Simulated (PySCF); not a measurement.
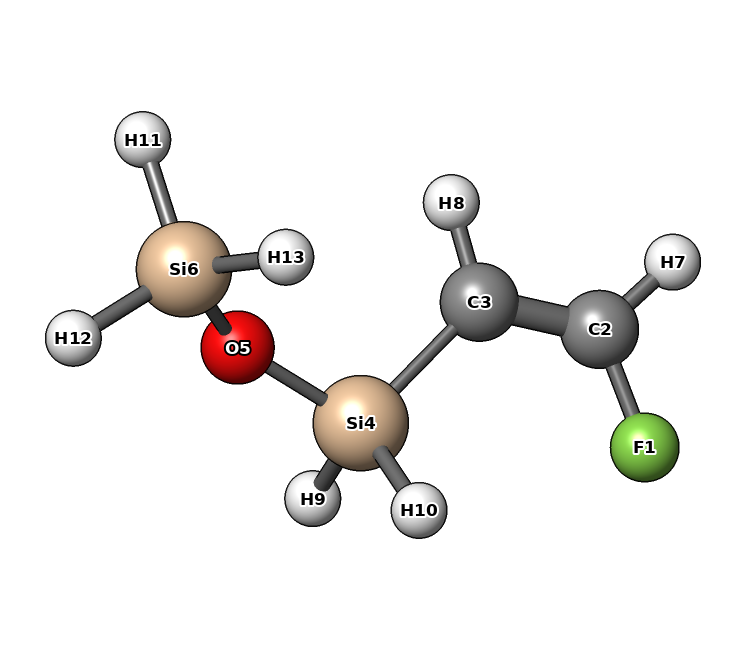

The thickness of each stick grows with its Mayer bond order. Computed geometry: PBE0-D3(BJ)/def2-SVP optimisation. No frequency run is at hand to confirm it as a minimum. Method: PBE0/pcSseg-0 (PySCF 2.14.0).

List the Mayer bond orders of F1–C2, C2–C3, C2–H7, C3–Si4, C3–H8, Si4–O5, Si4–H9, Si4–H10, O5–Si6, Si6–H11, Si6–H12, Si6–H13.

```csv
bond,Mayer order,length (Å)
F1–C2,0.84,1.332
C2–C3,1.85,1.330
C2–H7,0.91,1.096
C3–Si4,0.65,1.867
C3–H8,0.89,1.095
Si4–O5,0.69,1.660
Si4–H9,0.91,1.490
Si4–H10,0.90,1.493
O5–Si6,0.67,1.656
Si6–H11,0.89,1.492
Si6–H12,0.89,1.492
Si6–H13,0.89,1.496
```

Time and hardware: the PBE0/pcSseg-0 NMR shielding run behind this (13 atoms in its input) needed 5.8 s on one thread of Arm Neoverse V1, with a peak memory of 0.46 GiB. The host was shared, so the time is rough.
